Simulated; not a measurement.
Geometry relaxation, with input and output: Zn2H2O (charge +1)

- system: Zn2H2O, charge +1, multiplicity 2
- method: UKS PBE0-D4/def2-TZVPP

Figures and captions count atoms from 1; the log counts them from 0 in places.

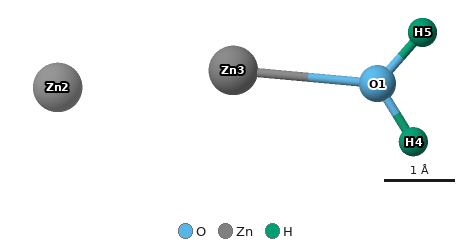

Fig. 1: The starting structure (ball-and-stick view, seen on its broad side; atoms are numbered from 1 in the order of the input). Sticks mark near contacts. Bond lengths as drawn: H–O 0.98 Å and O–Zn 2.08 Å.

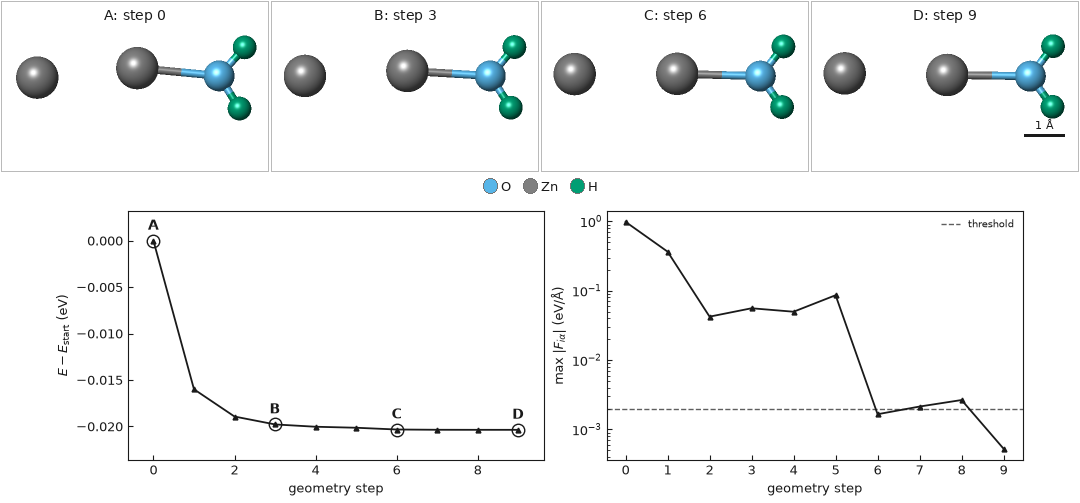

Fig. 2: Frames of the relaxation (ball-and-stick view, seen at a tilt) above the curves, on which the letters mark them (the first geometry is step 0 here and step 1 in the log).

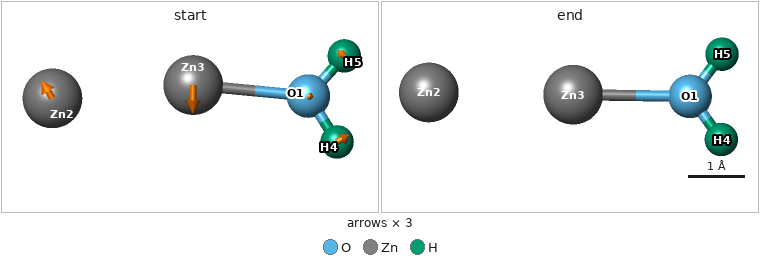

Fig. 3: Before (left) and after (right) the relaxation, at one scale (ball-and-stick view, seen at a tilt). The orange arrows give the displacements, magnified 3 times. The atom that moves furthest after the best rigid fit is Zn3 (0.17 Å). Largest moves by element: Zn 0.17 Å, H 0.09 Å, O 0.03 Å. Distances before and after: O1–Zn3 2.084 → 2.108 Å, O1–H4 0.980 → 0.963 Å. After 9 geometry steps the energy has fallen by 0.020 eV. The largest force component goes from 0.98 to 0.00053 eV/Å. (Atoms are counted from 1 in the order of the input.)

The input and output of the run follow.

Input
```yaml
crystal:
  periodic: [false, false, false]
  atoms:
    - { symbol: O, position_ang: [-0.97015647, 2.52259032, -0.27283748] }
    - { symbol: Zn, position_ang: [0.53140517, -1.83876417, -0.20375276] }
    - { symbol: Zn, position_ang: [-0.21076282, 0.59498098, -0.04470471] }
    - { symbol: H, position_ang: [-1.35841163, 2.90961393, -1.08559588] }
    - { symbol: H, position_ang: [-1.00296425, 3.21883894, 0.41651082] }
magnetization:
  spin_polarized: true
  initial_magnetization: 1
total_charge: 1
basis:
  gaussian: { orbitals: def2-TZVPP }
hamiltonian:
  xc: pbe0
  dispersion: d4
relax:
  f_tol: 0.002
  max_steps: 150
```

Launched with:
```bash
dft run input.yaml --threads 4 --pin off --max-ram 10240MiB --backend cpu --events-out ev --progress --plain --runs-dir out
```

Log
```
The last accepted step is kept in [file] (removed where the run ends without a failure and the disk answers)
Engine: dft, aarch64-unknown-linux-gnu
Functional definition: PBE0
  parameter a = 0.25
  parameter kappa = 0.804
  parameter beta = 0.06672455060314922
  exchange = (1 - a)*pbe_x(kappa = kappa, mu = beta*pi^2/3) + a*exact_x
  correlation = pbe_c(beta = beta)
1437 factors; their error is unknown
mean field evaluation 1: about -98875.6487 eV, gradient 7.6e1 eV
mean field evaluation 2: about -98582.4179 eV, gradient 1.6e2 eV
mean field evaluation 4: about -98895.1366 eV, gradient 3.7e1 eV
mean field evaluation 8: about -98897.8589 eV, gradient 1.1e0 eV
mean field evaluation 16: about -98898.0305 eV, gradient 1.1e-3 eV
mean field -98898.03053211 eV, -3634.4355865624 hartree, gradient 3.8e-5 eV, S^2 0.758079; 0 other end points of the search recorded, 0 dependent functions left out
the calculation of the forces begins
reference -98898.03056501 eV, -3634.4355877713 hartree; 35, 34 occupied and 152, 153 virtual orbitals, 1437 factors
relax step   1: F+E_penalty+E_count = -98898.08110085 eV  Δ(F+E_penalty+E_count) = +0.000e0 eV  max|allowed force component| = 9.840e-1 eV/Å  Δτ_max = 0.0000 Å  (35 SCF iters, accepted)
these checks for a lower state are left out or cut short: starts, cluster_reference, orbital_swaps, neighbouring_geometries, increment
1437 factors; their error is unknown
mean field -98898.04554399 eV, -3634.4361382387 hartree, gradient 1.2e-5 eV, S^2 0.758249; 0 other end points of the search recorded, 0 dependent functions left out
the calculation of the forces begins
reference -98898.04557680 eV, -3634.4361394445 hartree; 35, 34 occupied and 152, 153 virtual orbitals, 1437 factors
relax step   2: F+E_penalty+E_count = -98898.09709185 eV  Δ(F+E_penalty+E_count) = -1.599e-2 eV  max|allowed force component| = 3.660e-1 eV/Å  Δτ_max = 0.0207 Å  (36 SCF iters, accepted)
these checks for a lower state are left out or cut short: starts, cluster_reference, orbital_swaps, neighbouring_geometries, increment
1437 factors; their error is unknown
mean field evaluation 32: about -98898.0475 eV, gradient 2.7e-5 eV
mean field -98898.04745940 eV, -3634.4362086289 hartree, gradient 1.2e-5 eV, S^2 0.758428; 0 other end points of the search recorded, 0 dependent functions left out
the calculation of the forces begins
reference -98898.04749217 eV, -3634.4362098329 hartree; 35, 34 occupied and 152, 153 virtual orbitals, 1437 factors
relax step   3: F+E_penalty+E_count = -98898.10002851 eV  Δ(F+E_penalty+E_count) = -2.937e-3 eV  max|allowed force component| = 4.230e-2 eV/Å  Δτ_max = 0.0250 Å  (37 SCF iters, accepted)
these checks for a lower state are left out or cut short: starts, cluster_reference, orbital_swaps, neighbouring_geometries, increment
1437 factors; their error is unknown
mean field -98898.04828113 eV, -3634.4362388267 hartree, gradient 1.9e-5 eV, S^2 0.758254; 0 other end points of the search recorded, 0 dependent functions left out
the calculation of the forces begins
reference -98898.04831384 eV, -3634.4362400288 hartree; 35, 34 occupied and 152, 153 virtual orbitals, 1437 factors
relax step   4: F+E_penalty+E_count = -98898.10087908 eV  Δ(F+E_penalty+E_count) = -8.506e-4 eV  max|allowed force component| = 5.590e-2 eV/Å  Δτ_max = 0.0593 Å  (37 SCF iters, accepted)
these checks for a lower state are left out or cut short: starts, cluster_reference, orbital_swaps, neighbouring_geometries, increment
1437 factors; their error is unknown
mean field -98898.04852882 eV, -3634.4362479293 hartree, gradient 1.7e-5 eV, S^2 0.758176; 0 other end points of the search recorded, 0 dependent functions left out
the calculation of the forces begins
reference -98898.04856152 eV, -3634.4362491310 hartree; 35, 34 occupied and 152, 153 virtual orbitals, 1437 factors
relax step   5: F+E_penalty+E_count = -98898.10112916 eV  Δ(F+E_penalty+E_count) = -2.501e-4 eV  max|allowed force component| = 4.983e-2 eV/Å  Δτ_max = 0.0453 Å  (37 SCF iters, accepted)
these checks for a lower state are left out or cut short: starts, cluster_reference, orbital_swaps, neighbouring_geometries, increment
1437 factors; their error is unknown
mean field -98898.04867774 eV, -3634.4362534017 hartree, gradient 1.8e-5 eV, S^2 0.758144; 0 other end points of the search recorded, 0 dependent functions left out
the calculation of the forces begins
reference -98898.04871044 eV, -3634.4362546035 hartree; 35, 34 occupied and 152, 153 virtual orbitals, 1437 factors
relax step   6: F+E_penalty+E_count = -98898.10123567 eV  Δ(F+E_penalty+E_count) = -1.065e-4 eV  max|allowed force component| = 8.616e-2 eV/Å  Δτ_max = 0.0240 Å  (35 SCF iters, accepted)
these checks for a lower state are left out or cut short: starts, cluster_reference, orbital_swaps, neighbouring_geometries, increment
1437 factors; their error is unknown
mean field -98898.04887075 eV, -3634.4362604949 hartree, gradient 1.1e-5 eV, S^2 0.758128; 0 other end points of the search recorded, 0 dependent functions left out
the calculation of the forces begins
reference -98898.04890344 eV, -3634.4362616963 hartree; 35, 34 occupied and 152, 153 virtual orbitals, 1437 factors
relax step   7: F+E_penalty+E_count = -98898.10142554 eV  Δ(F+E_penalty+E_count) = -1.899e-4 eV  max|allowed force component| = 1.660e-3 eV/Å  Δτ_max = 0.0114 Å  (36 SCF iters, accepted)
these checks for a lower state are left out or cut short: starts, cluster_reference, orbital_swaps, neighbouring_geometries, increment
1437 factors; their error is unknown
mean field evaluation 64: about -98897.8752 eV, gradient 7.4e-1 eV
mean field -98898.04887721 eV, -3634.4362607324 hartree, gradient 1.2e-5 eV, S^2 0.758125; 0 other end points of the search recorded, 0 dependent functions left out
the calculation of the forces begins
reference -98898.04890990 eV, -3634.4362619336 hartree; 35, 34 occupied and 152, 153 virtual orbitals, 1437 factors
relax step   8: F+E_penalty+E_count = -98898.10145546 eV  Δ(F+E_penalty+E_count) = -2.992e-5 eV  max|allowed force component| = 2.142e-3 eV/Å  Δτ_max = 0.0190 Å  (37 SCF iters, accepted)
these checks for a lower state are left out or cut short: starts, cluster_reference, orbital_swaps, neighbouring_geometries, increment
1437 factors; their error is unknown
mean field -98898.04888857 eV, -3634.4362611499 hartree, gradient 1.3e-5 eV, S^2 0.758120; 0 other end points of the search recorded, 0 dependent functions left out
the calculation of the forces begins
reference -98898.04892126 eV, -3634.4362623511 hartree; 35, 34 occupied and 152, 153 virtual orbitals, 1437 factors
relax step   9: F+E_penalty+E_count = -98898.10146023 eV  Δ(F+E_penalty+E_count) = -4.770e-6 eV  max|allowed force component| = 2.659e-3 eV/Å  Δτ_max = 0.0074 Å  (37 SCF iters, accepted)
these checks for a lower state are left out or cut short: starts, cluster_reference, orbital_swaps, neighbouring_geometries, increment
1437 factors; their error is unknown
mean field -98898.04890546 eV, -3634.4362617706 hartree, gradient 5.4e-5 eV, S^2 0.758116; 0 other end points of the search recorded, 0 dependent functions left out
the calculation of the forces begins
reference -98898.04893815 eV, -3634.4362629718 hartree; 35, 34 occupied and 152, 153 virtual orbitals, 1437 factors
relax step  10: F+E_penalty+E_count = -98898.10146108 eV  Δ(F+E_penalty+E_count) = -8.542e-7 eV  max|allowed force component| = 5.279e-4 eV/Å  Δτ_max = 0.0019 Å  (26 SCF iters, accepted)
1437 factors; their error is unknown
mean field evaluation 96: about -98898.0489 eV, gradient 3.3e-2 eV
mean field -98898.04890546 eV, -3634.4362617706 hartree, gradient 5.4e-5 eV, S^2 0.758116; 1 other end points of the search recorded, 0 dependent functions left out
the calculation of the forces begins
reference -98898.04893815 eV, -3634.4362629718 hartree; 35, 34 occupied and 152, 153 virtual orbitals, 1437 factors
Total energy: -98898.10149377 eV, -3634.4381943552 hartree
Atom 0 at    -0.981283     2.551400    -0.280375 Å, force    -0.000280     0.000528     0.000102 eV/Å
Atom 1 at     0.591835    -1.884206    -0.105492 Å, force    -0.000148     0.000355    -0.000019 eV/Å
Atom 2 at    -0.278405     0.565590    -0.201923 Å, force     0.000085    -0.000136    -0.000098 eV/Å
Atom 3 at    -1.367059     2.988693    -1.047328 Å, force     0.000215    -0.000526    -0.000022 eV/Å
Atom 4 at    -0.975978     3.185783     0.444738 Å, force     0.000128    -0.000221     0.000037 eV/Å
Dipole moment:    -0.311646     0.878474    -0.034524 e Å
```

Trajectory as extended XYZ (Å, eV, eV/Å), 10 frames, from step=1 to step=10
```
5
Properties=species:S:1:pos:R:3:forces:R:3 step=1 energy=-98898.08110
O    -0.9702    2.5226   -0.2728   -0.3802   0.9840  -0.1033
Zn    0.5314   -1.8388   -0.2038    0.0512  -0.1587  -0.0051
Zn   -0.2108    0.5950   -0.0447   -0.0234   0.0794   0.0067
H    -1.3584    2.9096   -1.0856    0.3162  -0.3318   0.6411
H    -1.0030    3.2188    0.4165    0.0363  -0.5729  -0.5394
5
Properties=species:S:1:pos:R:3:forces:R:3 step=2 energy=-98898.09709
O    -0.9754    2.5321   -0.2729   -0.1376   0.3660  -0.0341
Zn    0.5396   -1.8575   -0.2011    0.0275  -0.0810   0.0001
Zn   -0.2149    0.5983   -0.0490   -0.0033   0.0110   0.0008
H    -1.3564    2.9154   -1.0762    0.0903  -0.1203   0.1567
H    -1.0039    3.2190    0.4087    0.0232  -0.1757  -0.1234
5
Properties=species:S:1:pos:R:3:forces:R:3 step=3 energy=-98898.10003
O    -0.9771    2.5435   -0.2741   -0.0145   0.0423   0.0028
Zn    0.5488   -1.8803   -0.1962    0.0048  -0.0075   0.0043
Zn   -0.2175    0.5982   -0.0562    0.0068  -0.0295  -0.0066
H    -1.3589    2.9236   -1.0724   -0.0072  -0.0101  -0.0369
H    -1.0062    3.2222    0.4086    0.0102   0.0048   0.0364
5
Properties=species:S:1:pos:R:3:forces:R:3 step=4 energy=-98898.10088
O    -0.9872    2.5487   -0.2717    0.0188  -0.0559  -0.0105
Zn    0.5683   -1.8873   -0.1651    0.0011   0.0007   0.0031
Zn   -0.2417    0.5842   -0.1086   -0.0009  -0.0034  -0.0021
H    -1.3582    2.9452   -1.0671   -0.0104   0.0297   0.0026
H    -0.9922    3.2164    0.4221   -0.0086   0.0290   0.0069
5
Properties=species:S:1:pos:R:3:forces:R:3 step=5 energy=-98898.10113
O    -0.9678    2.5575   -0.2801   -0.0121   0.0107  -0.0006
Zn    0.5762   -1.8907   -0.1376   -0.0001   0.0038   0.0015
Zn   -0.2539    0.5759   -0.1514   -0.0021   0.0058  -0.0007
H    -1.3707    2.9618   -1.0573    0.0179   0.0029   0.0496
H    -0.9946    3.2027    0.4361   -0.0036  -0.0232  -0.0498
5
Properties=species:S:1:pos:R:3:forces:R:3 step=6 energy=-98898.10124
O    -0.9894    2.5484   -0.2751   -0.0243   0.0862  -0.0052
Zn    0.5854   -1.8878   -0.1291   -0.0001   0.0010   0.0012
Zn   -0.2656    0.5706   -0.1649   -0.0024   0.0040  -0.0010
H    -1.3615    2.9748   -1.0568    0.0278  -0.0334   0.0626
H    -0.9798    3.2013    0.4355   -0.0009  -0.0577  -0.0576
5
Properties=species:S:1:pos:R:3:forces:R:3 step=7 energy=-98898.10143
O    -0.9821    2.5511   -0.2786   -0.0004   0.0017  -0.0010
Zn    0.5860   -1.8866   -0.1217    0.0002   0.0004   0.0008
Zn   -0.2683    0.5700   -0.1760   -0.0009   0.0006  -0.0013
H    -1.3654    2.9782   -1.0526    0.0005  -0.0010   0.0009
H    -0.9811    3.1946    0.4385    0.0006  -0.0016   0.0006
5
Properties=species:S:1:pos:R:3:forces:R:3 step=8 energy=-98898.10145
O    -0.9807    2.5520   -0.2801    0.0001  -0.0009   0.0006
Zn    0.5903   -1.8859   -0.1108   -0.0006   0.0021   0.0002
Zn   -0.2753    0.5667   -0.1933   -0.0003   0.0006  -0.0005
H    -1.3670    2.9855   -1.0490    0.0007  -0.0005   0.0011
H    -0.9782    3.1889    0.4429    0.0002  -0.0013  -0.0014
5
Properties=species:S:1:pos:R:3:forces:R:3 step=9 energy=-98898.10146
O    -0.9812    2.5517   -0.2803    0.0009  -0.0027   0.0005
Zn    0.5918   -1.8848   -0.1066   -0.0006   0.0015   0.0000
Zn   -0.2781    0.5657   -0.2001    0.0001  -0.0001  -0.0002
H    -1.3670    2.9882   -1.0477   -0.0003   0.0005  -0.0007
H    -0.9764    3.1865    0.4443    0.0000   0.0008   0.0005
5
Properties=species:S:1:pos:R:3:forces:R:3 step=10 energy=-98898.10146
O    -0.9813    2.5514   -0.2804   -0.0003   0.0005   0.0001
Zn    0.5918   -1.8842   -0.1055   -0.0001   0.0004   0.0000
Zn   -0.2784    0.5656   -0.2019    0.0001  -0.0001  -0.0001
H    -1.3671    2.9887   -1.0473    0.0002  -0.0005   0.0000
H    -0.9760    3.1858    0.4447    0.0001  -0.0002   0.0000
```

Key numbers

```csv
quantity,value
outcome,converged
total energy,−98898.1015 eV
mean-field energy,−98898.0489 eV
⟨S²⟩,0.758
SCF solution under orbital rotations,stable
largest force (length of the vector) at the end,0.001 eV/Å
hardware,"4 threads of Arm Neoverse V2, 24 GiB of memory available, shared host"
wall time,44 s (CPU time 2.8 min)
peak memory,0.68 GiB
```
